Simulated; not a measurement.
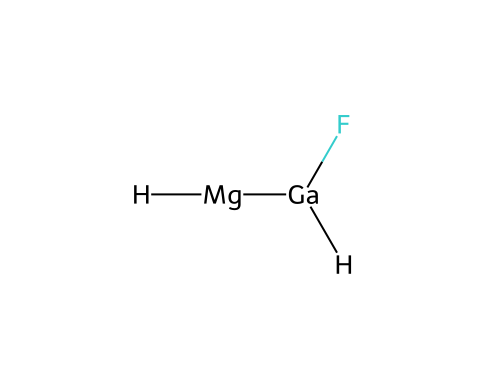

Structural formula above. Computed geometry: PBE0-D4/def2-TZVP optimisation. No frequency run is at hand to confirm it as a minimum.

What does the molecule look like in three dimensions?

The molecule is FGaH₂Mg. SMILES: `[F][GaH][MgH]`. This geometry has Cs symmetry. All atoms lie on one plane. Coordination: 1 Ga trigonal planar; 1 Mg linear.

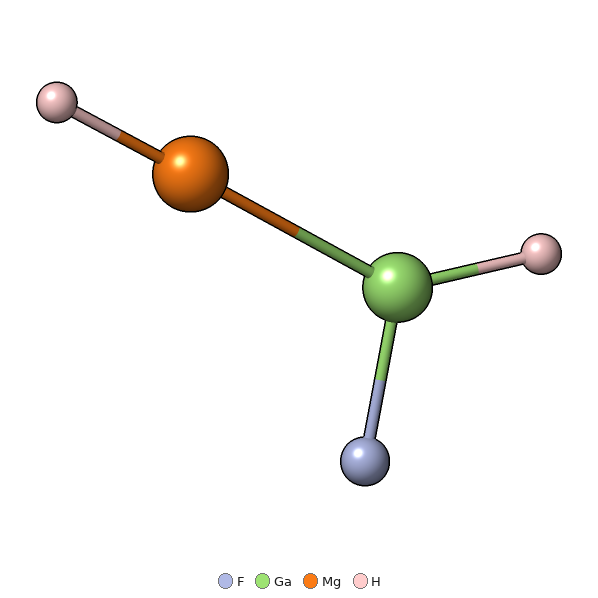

The PBE0-D4/def2-TZVP relaxation behind this (5 atoms in its input) took 17 s of wall time on 2 threads of Arm Neoverse V2. The host was shared with other jobs. The program was a development build.
